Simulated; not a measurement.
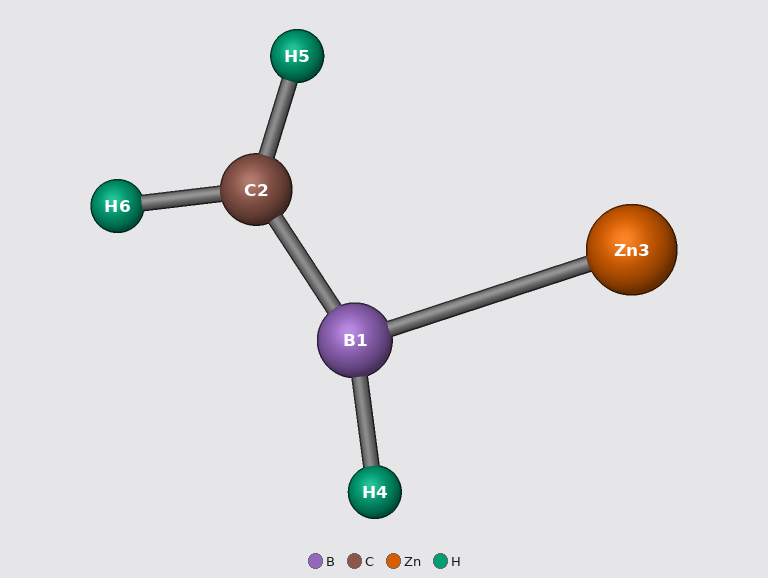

Sticks follow a distance rule. Harmonic vibrations computed with RKS PBE0-D4/def2-TZVP at a stationary point of the same level.

### Minimum or transition state?

A minimum: no imaginary frequency, and the lowest mode lies at 169 cm⁻¹.

### How many vibrational modes are there, and where do they lie?

12 modes: 169, 284, 332, 633, 644, 782, 847, 1297, 1466, 2735, 3101, 3239 cm⁻¹.

Time and hardware: the PBE0-D4/def2-TZVP vibrational analysis behind this (6 atoms in its input) took 66 s on 2 threads of Arm Neoverse V1. The host was shared with other jobs. The program was a development build.
